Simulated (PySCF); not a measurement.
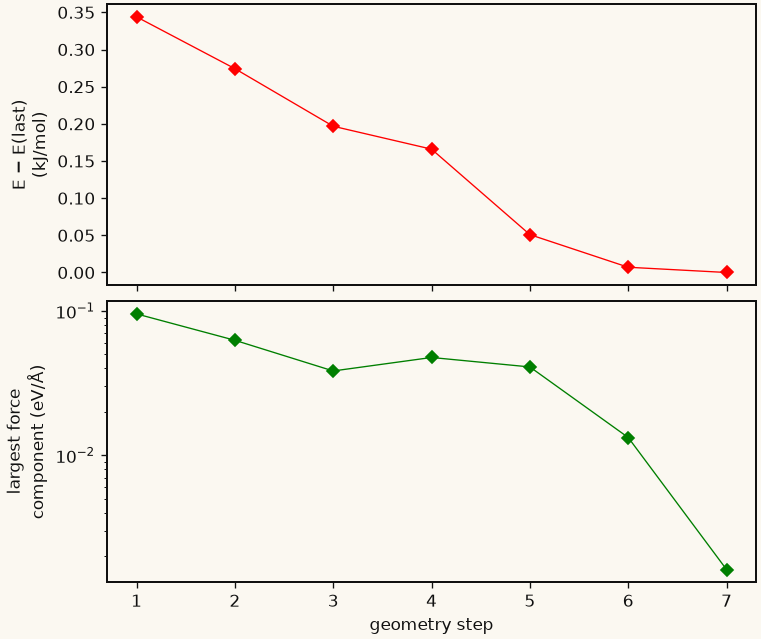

History of a geometry optimisation. The start has point group C2v, which is kept. A held symmetry can leave a saddle point.

- system: ClRh₂ molecule (charge +1)
- method: RKS-based PBE0, Cl def2-TZVP, Rh def2-TZVP with ECP28; non-relativistic Hamiltonian with scalar-relativistic core potentials; density fitting (PySCF 2.14.0)

How did the optimisation end?

Answer. The optimisation met its thresholds at geometry 7, counting the start as the first. The energy fell by about 0.34 kJ/mol from the first step to the last. The largest force component goes from about 0.096 eV/Å at the start to 1.6 × 10⁻³ eV/Å at the end.

By which step was nine tenths of the energy gained?

Answer. By step 6 of 7.

Cost: the PySCF run behind this (3 atoms in its input) took 16 s of wall time on 4 threads (processor not recorded).
